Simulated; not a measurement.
Run report: C5H10O2, geometry relaxation (part 1 of 2)

C5H10O2, computed with BCCD(T)/STO-3G, RHF.

A bond length was changed on purpose from its optimised value. Figures and captions count atoms from 1; the log counts them from 0 in places.

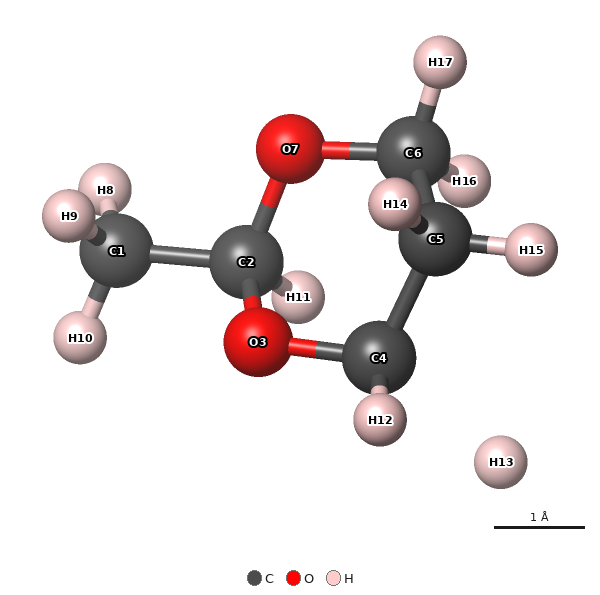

The starting structure (ball-and-stick view, seen at a tilt; atoms are numbered from 1 in the order of the input). Sticks are drawn by distance; a stretched bond gets none, so the picture shows separate pieces. Bond lengths as drawn: C–C 1.50 to 1.52 Å, C–H 1.09 to 1.11 Å and C–O 1.40 to 1.41 Å.

Input file:
```yaml
crystal:
  periodic: [false, false, false]
  atoms:
    - {symbol: C, position_ang: [2.513763, 1.814760, 0.427279]}
    - {symbol: C, position_ang: [1.085793, 1.353870, 0.445339]}
    - {symbol: O, position_ang: [0.347153, 2.157160, -0.433651]}
    - {symbol: C, position_ang: [-1.010507, 1.769760, -0.473621]}
    - {symbol: C, position_ang: [-1.616277, 1.817190, 0.916059]}
    - {symbol: C, position_ang: [-0.735857, 1.009940, 1.850749]}
    - {symbol: O, position_ang: [0.606253, 1.440360, 1.759129]}
    - {symbol: H, position_ang: [3.113083, 1.196710, 1.095999]}
    - {symbol: H, position_ang: [2.562743, 2.852250, 0.760639]}
    - {symbol: H, position_ang: [2.914563, 1.745940, -0.584161]}
    - {symbol: H, position_ang: [0.994283, 0.301180, 0.112029]}
    - {symbol: H, position_ang: [-1.510627, 2.452100, -1.162511]}
    - {symbol: H, position_ang: [-1.211510, -0.778950, -1.501460]}
    - {symbol: H, position_ang: [-1.660057, 2.854050, 1.260179]}
    - {symbol: H, position_ang: [-2.634047, 1.416130, 0.905219]}
    - {symbol: H, position_ang: [-0.797847, -0.060490, 1.595529]}
    - {symbol: H, position_ang: [-1.031257, 1.125860, 2.894579]}
basis:
  gaussian:
    orbitals: STO-3G
    fitting: {mean_field: cc-pVTZ-jkfit, correlation: cc-pVTZ-rifit}
relax: {}
correlation: {method: bccd_t}
hamiltonian: {pseudopotentials: {relativity: none}}
```

Command:
```bash
dft run molecule.yaml --threads 4 --pin off --max-ram 12180MiB --events-out events.jsonl --progress --plain --runs-dir runs
```

What the program printed:
```
The last accepted step is kept in runs//last_step.txt (removed where the run ends without a failure and the disk answers)
Functional definition: HF
  name "HF"
  exchange = exact_x
  correlation = 0
853 factors; integrals over basis functions are off by at most 9.3e-4 eV
867 factors; integrals over basis functions are off by at most 4.2e-3 eV
mean field evaluation 1: about -9249.7624 eV, gradient 3.7e1 eV
mean field evaluation 2: about -9248.8092 eV, gradient 3.8e1 eV
mean field evaluation 4: about -9257.8883 eV, gradient 1.7e0 eV
mean field evaluation 8: about -9257.9032 eV, gradient 1.2e-6 eV
mean field evaluation 16: about -9254.7124 eV, gradient 1.1e-2 eV
mean field evaluation 32: about -9250.9898 eV, gradient 3.4e0 eV
mean field -9257.90318936 eV, -340.2216669767 hartree, gradient 1.2e-6 eV, S^2 0.000000; 1 other end points of the search recorded, 0 dependent functions left out; unrestricted orbitals would lower it
determinant -9257.90318936 eV, -340.2216669767 hartree, with singles and doubles -9273.81221391 eV, -340.8063128453 hartree
determinant -9254.71236086 eV, -340.1044061923 hartree, with singles and doubles -9271.08522649 eV, -340.7060979061 hartree
mean field evaluation 64: about -9257.9032 eV, gradient 1.7e-3 eV
unrestricted determinant -9262.91668621 eV, -340.4059095876 hartree, S^2 0.9913
7 core orbitals not correlated: weight in the atoms' cores, before any rotation towards them, 1.000 or more for the frozen orbitals, at most 0.000 for the correlated occupied ones
reference -9257.90318936 eV, -340.2216669767 hartree; 21, 21 occupied and 17, 17 virtual orbitals, 867 factors
second order -12.08367951 eV of doubles, -0.00000000 eV of singles
cycle   1  -11.45033156 eV  change    -3.5e0 eV  update   1.8e-1
cycle   2  -13.13551692 eV  change    -1.7e0 eV  update   1.2e-1
cycle   3  -14.05400184 eV  change   -9.2e-1 eV  update   8.6e-2
cycle   4  -14.60459631 eV  change   -5.5e-1 eV  update   6.4e-2
cycle   5  -15.88118537 eV  change    -1.3e0 eV  update   4.8e-2
cycle   6  -15.60008381 eV  change    2.8e-1 eV  update   8.7e-3
cycle   7  -15.65036991 eV  change   -5.0e-2 eV  update   7.8e-3
cycle   8  -15.78802132 eV  change   -1.4e-1 eV  update   4.7e-3
cycle   9  -15.72616221 eV  change    6.2e-2 eV  update   3.6e-3
cycle  10  -15.73354432 eV  change   -7.4e-3 eV  update   7.8e-4
cycle  11  -15.73465163 eV  change   -1.1e-3 eV  update   2.5e-4
cycle  12  -15.73590784 eV  change   -1.3e-3 eV  update   1.3e-4
cycle  13  -15.73602671 eV  change   -1.2e-4 eV  update   4.3e-5
cycle  14  -15.73577380 eV  change    2.5e-4 eV  update   2.7e-5
cycle  15  -15.73578857 eV  change   -1.5e-5 eV  update   8.0e-6
cycle  16  -15.73576705 eV  change    2.2e-5 eV  update   3.2e-6
cycle  17  -15.73577845 eV  change   -1.1e-5 eV  update   1.6e-6
cycle  18  -15.73578014 eV  change   -1.7e-6 eV  update   8.3e-7
perturbative correction -0.51058395 eV, -0.0187636141 hartree
WARN: these amplitudes may be one of several solutions (largest doubles amplitude 0.70, level shift 11.41 eV)
the calculation of the forces begins
relax step   1: F+E_penalty+E_count = -9274.14955344 eV  Δ(F+E_penalty+E_count) = +0.000e0 eV  max|allowed force component| = 3.531e0 eV/Å  Δτ_max = 0.0000 Å  (131 SCF iters, accepted)
these checks for a lower state are left out or cut short: starts, cluster_reference, orbital_swaps, neighbouring_geometries, increment
853 factors; integrals over basis functions are off by at most 9.3e-4 eV
867 factors; integrals over basis functions are off by at most 4.2e-3 eV
mean field evaluation 96: about -9258.1622 eV, gradient 7.7e0 eV
mean field -9258.49152012 eV, -340.2432877336 hartree, gradient 8.4e-7 eV, S^2 0.000000; 0 other end points of the search recorded, 0 dependent functions left out; unrestricted orbitals would lower it
[... from here on the field's lines of each further geometry are left out, up to the last ...]
WARN: these amplitudes may be one of several solutions (largest doubles amplitude 0.66, level shift 10.28 eV)
relax step   2: F+E_penalty+E_count = -9274.97881494 eV  Δ(F+E_penalty+E_count) = -8.293e-1 eV  max|allowed force component| = 8.008e-1 eV/Å  Δτ_max = 0.1942 Å  (34 SCF iters, accepted)
WARN: these amplitudes may be one of several solutions (largest doubles amplitude 0.55, level shift 7.94 eV)
relax step   3: F+E_penalty+E_count = -9275.22116879 eV  Δ(F+E_penalty+E_count) = -2.424e-1 eV  max|allowed force component| = 1.096e0 eV/Å  Δτ_max = 0.1969 Å  (33 SCF iters, accepted)
WARN: these amplitudes may be one of several solutions (largest doubles amplitude 0.43, level shift 4.55 eV)
relax step   4: F+E_penalty+E_count = -9275.64736897 eV  Δ(F+E_penalty+E_count) = -4.262e-1 eV  max|allowed force component| = 2.190e0 eV/Å  Δτ_max = 0.1950 Å  (29 SCF iters, accepted)
relax step   5: F+E_penalty+E_count = -9276.46588149 eV  Δ(F+E_penalty+E_count) = -8.185e-1 eV  max|allowed force component| = 3.685e0 eV/Å  Δτ_max = 0.1968 Å  (30 SCF iters, accepted)
relax step   6: F+E_penalty+E_count = -9277.70418600 eV  Δ(F+E_penalty+E_count) = -1.238e0 eV  max|allowed force component| = 4.892e0 eV/Å  Δτ_max = 0.1971 Å  (30 SCF iters, accepted)
relax step   7: F+E_penalty+E_count = -9279.07334614 eV  Δ(F+E_penalty+E_count) = -1.369e0 eV  max|allowed force component| = 3.912e0 eV/Å  Δτ_max = 0.1957 Å  (34 SCF iters, accepted)
relax step   8: F+E_penalty+E_count = -9279.60397660 eV  Δ(F+E_penalty+E_count) = -5.306e-1 eV  max|allowed force component| = 2.352e0 eV/Å  Δτ_max = 0.1950 Å  (28 SCF iters, accepted)
relax step   9: F+E_penalty+E_count = -9279.72413579 eV  Δ(F+E_penalty+E_count) = -1.202e-1 eV  max|allowed force component| = 4.933e-1 eV/Å  Δτ_max = 0.1080 Å  (33 SCF iters, accepted)
relax step  10: F+E_penalty+E_count = -9279.72835558 eV  Δ(F+E_penalty+E_count) = -4.220e-3 eV  max|allowed force component| = 3.035e-1 eV/Å  Δτ_max = 0.0494 Å  (27 SCF iters, accepted)
relax step  11: F+E_penalty+E_count = -9279.73033592 eV  Δ(F+E_penalty+E_count) = -1.980e-3 eV  max|allowed force component| = 9.354e-2 eV/Å  Δτ_max = 0.0446 Å  (27 SCF iters, accepted)
relax step  12: F+E_penalty+E_count = -9279.73120402 eV  Δ(F+E_penalty+E_count) = -8.681e-4 eV  max|allowed force component| = 1.752e-2 eV/Å  Δτ_max = 0.0162 Å  (27 SCF iters, accepted)
7 core orbitals not correlated: weight in the atoms' cores, before any rotation towards them, 1.000 or more for the frozen orbitals, at most 0.000 for the correlated occupied ones
reference -9267.32214857 eV, -340.5678073435 hartree; 21, 21 occupied and 17, 17 virtual orbitals, 867 factors
second order -9.43141714 eV of doubles, -0.00000000 eV of singles
cycle   1  -11.30634980 eV  change    -1.9e0 eV  update   1.1e-1
cycle   2  -12.08942474 eV  change   -7.8e-1 eV  update   3.7e-2
cycle   3  -12.21298209 eV  change   -1.2e-1 eV  update   1.2e-2
cycle   4  -12.22709031 eV  change   -1.4e-2 eV  update   3.6e-3
cycle   5  -12.22717236 eV  change   -8.2e-5 eV  update   8.4e-4
cycle   6  -12.22683676 eV  change    3.4e-4 eV  update   2.4e-4
cycle   7  -12.22668182 eV  change    1.5e-4 eV  update   7.5e-5
cycle   8  -12.22668732 eV  change   -5.5e-6 eV  update   2.7e-5
cycle   9  -12.22670224 eV  change   -1.5e-5 eV  update   7.1e-6
perturbative correction -0.18238925 eV, -0.0067026812 hartree
the calculation of the forces begins
relax step  13: F+E_penalty+E_count = -9279.73124006 eV  Δ(F+E_penalty+E_count) = -3.604e-5 eV  max|allowed force component| = 3.293e-3 eV/Å  Δτ_max = 0.0056 Å  (26 SCF iters, accepted)
853 factors; integrals over basis functions are off by at most 8.2e-4 eV
867 factors; integrals over basis functions are off by at most 4.2e-3 eV
mean field evaluation 160: about -9263.0073 eV, gradient 3.5e1 eV
mean field -9267.32214857 eV, -340.5678073435 hartree, gradient 8.9e-7 eV, S^2 0.000000; 1 other end points of the search recorded, 0 dependent functions left out
7 core orbitals not correlated: weight in the atoms' cores, before any rotation towards them, 1.000 or more for the frozen orbitals, at most 0.000 for the correlated occupied ones
reference -9267.32214857 eV, -340.5678073435 hartree; 21, 21 occupied and 17, 17 virtual orbitals, 867 factors
second order -9.43141714 eV of doubles, -0.00000000 eV of singles
cycle   1  -11.30634980 eV  change    -1.9e0 eV  update   1.1e-1
cycle   2  -12.08942474 eV  change   -7.8e-1 eV  update   3.7e-2
cycle   3  -12.21298209 eV  change   -1.2e-1 eV  update   1.2e-2
cycle   4  -12.22709030 eV  change   -1.4e-2 eV  update   3.6e-3
cycle   5  -12.22717235 eV  change   -8.2e-5 eV  update   8.4e-4
cycle   6  -12.22683676 eV  change    3.4e-4 eV  update   2.4e-4
cycle   7  -12.22668182 eV  change    1.5e-4 eV  update   7.5e-5
cycle   8  -12.22668733 eV  change   -5.5e-6 eV  update   2.7e-5
cycle   9  -12.22670224 eV  change   -1.5e-5 eV  update   7.1e-6
```

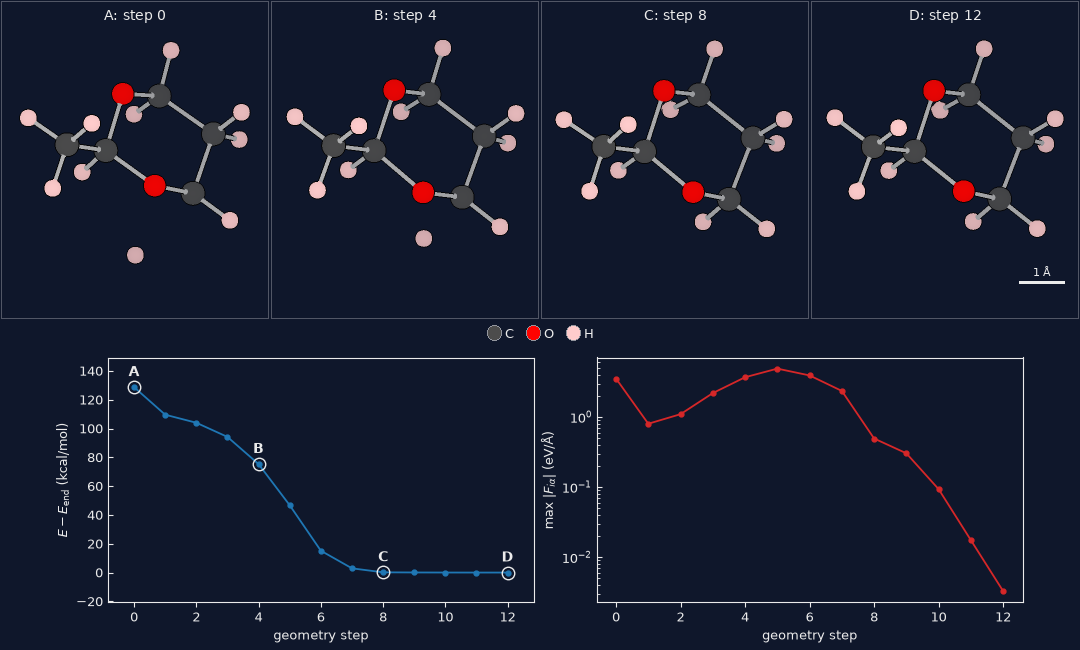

Frames of the relaxation (ball-and-stick view, seen at a tilt) above the curves, on which the letters mark them (the first geometry is step 0 here and step 1 in the log).

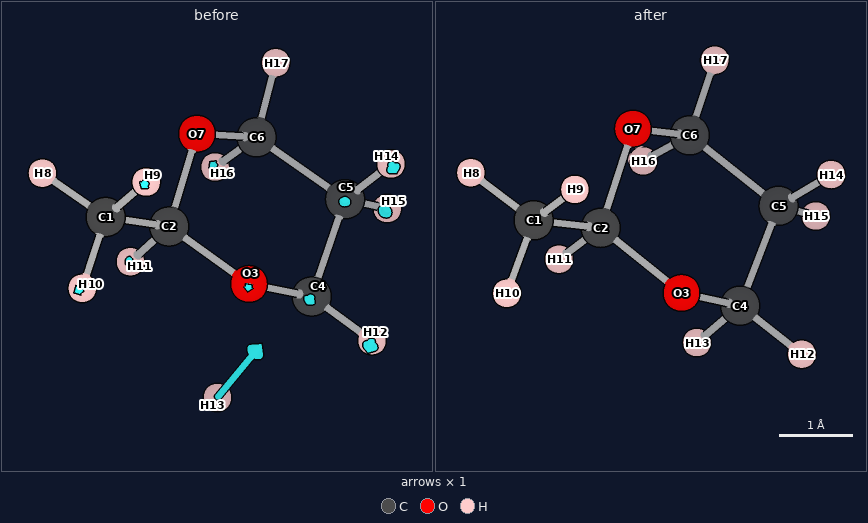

Before (left) and after (right) the relaxation, at one scale (ball-and-stick view, seen at a tilt). The teal arrows give the displacements, at true length. Over 12 geometry steps the energy falls by 128.7 kcal/mol. The largest force component goes from 3.5 to 0.0033 eV/Å. The atom that moves furthest after the best rigid fit is H13 (1.43 Å). Largest moves by element: H 1.43 Å, C 0.20 Å, O 0.13 Å. Among the contacts that change: C4–H13 2.755 → 1.125 Å, C2–O3 1.401 → 1.478 Å, C1–C2 1.501 → 1.571 Å, C6–O7 1.412 → 1.480 Å. New bonds form: C4–H13 (2.76 → 1.12 Å). Among the angles that change: C2–O7–C6 111.5° → 106.7°. (Atoms are counted from 1 in the order of the input.)

```
perturbative correction -0.18238925 eV, -0.0067026812 hartree
the calculation of the forces begins
Total energy: -9279.73124006 eV, -341.0238330443 hartree
Atom 0 at     2.587067     1.777469     0.383696 Å, force     0.000119     0.000665    -0.000708 eV/Å
Atom 1 at     1.089900     1.303033     0.434385 Å, force     0.001515    -0.001130    -0.000233 eV/Å
Atom 2 at     0.347129     2.112206    -0.554327 Å, force    -0.003293     0.000141    -0.001570 eV/Å
Atom 3 at    -1.037186     1.590050    -0.576129 Å, force     0.000571     0.001606     0.000158 eV/Å
Atom 4 at    -1.707101     1.674074     0.847786 Å, force     0.001677     0.000211    -0.000422 eV/Å
Atom 5 at    -0.756039     0.966472     1.886114 Å, force     0.000794     0.001218     0.000500 eV/Å
Atom 6 at     0.618196     1.510927     1.819381 Å, force    -0.002566    -0.000660     0.002927 eV/Å
Atom 7 at     3.195642     1.188158     1.103086 Å, force    -0.000492     0.001097    -0.000527 eV/Å
Atom 8 at     2.652823     2.853879     0.651609 Å, force     0.000934    -0.000602    -0.000355 eV/Å
Atom 9 at     2.995031     1.634310    -0.640141 Å, force     0.000417     0.000317     0.001138 eV/Å
Atom 10 at     1.015798     0.203137     0.164187 Å, force    -0.000831    -0.001593    -0.000341 eV/Å
Atom 11 at    -1.598208     2.214170    -1.316515 Å, force     0.000180    -0.000394    -0.000031 eV/Å
Atom 12 at    -1.055696     0.522992    -0.931740 Å, force     0.000140    -0.000226     0.000120 eV/Å
Atom 13 at    -1.843659     2.741517     1.133668 Å, force     0.000313     0.000070     0.000250 eV/Å
Atom 14 at    -2.705069     1.179093     0.836396 Å, force     0.000558    -0.000311    -0.000244 eV/Å
Atom 15 at    -0.756075    -0.141737     1.693025 Å, force    -0.000018    -0.000180    -0.000469 eV/Å
Atom 16 at    -1.112904     1.138070     2.932843 Å, force    -0.000018    -0.000230    -0.000193 eV/Å
Dipole moment:    -0.201122    -0.247652    -0.039751 e Å
```

Trajectory as extended XYZ (Å, eV, eV/Å), 13 frames, from step=1 to step=13:
```
17
Properties=species:S:1:pos:R:3:forces:R:3 step=1 energy=-9274.14955
C     2.5138    1.8148    0.4273    1.5155   0.5314  -0.0052
C     1.0858    1.3539    0.4453   -0.6242  -2.3937   0.0807
O     0.3472    2.1572   -0.4337   -0.6508   2.1267  -3.2781
C    -1.0105    1.7698   -0.4736    0.6002   0.3291  -0.1173
C    -1.6163    1.8172    0.9161   -1.5452  -0.3274  -0.1392
C    -0.7359    1.0099    1.8507   -0.4554  -1.1957   0.1882
O     0.6063    1.4404    1.7591    2.1188   1.3833   3.5305
H     3.1131    1.1967    1.0960    0.5129  -0.4480   0.4965
H     2.5627    2.8523    0.7606    0.1545   0.7899   0.2433
H     2.9146    1.7459   -0.5842    0.3733  -0.0374  -0.7620
H     0.9943    0.3012    0.1120    0.2194  -1.1901  -0.4972
H    -1.5106    2.4521   -1.1625   -0.6654   0.3131  -1.1238
H    -1.2115   -0.7790   -1.5015    0.0262   0.2755   0.1174
H    -1.6601    2.8540    1.2602   -0.1078   0.8895   0.2937
H    -2.6340    1.4161    0.9052   -0.7985  -0.2159   0.0600
H    -0.7978   -0.0605    1.5955   -0.3154  -0.9593  -0.2004
H    -1.0313    1.1259    2.8946   -0.3583   0.1289   1.1128
```

Cost: the run behind this (17 atoms in its input) took 31 s (wall time) on 4 threads of Arm Neoverse V2. The host was shared, and the program was a development build.
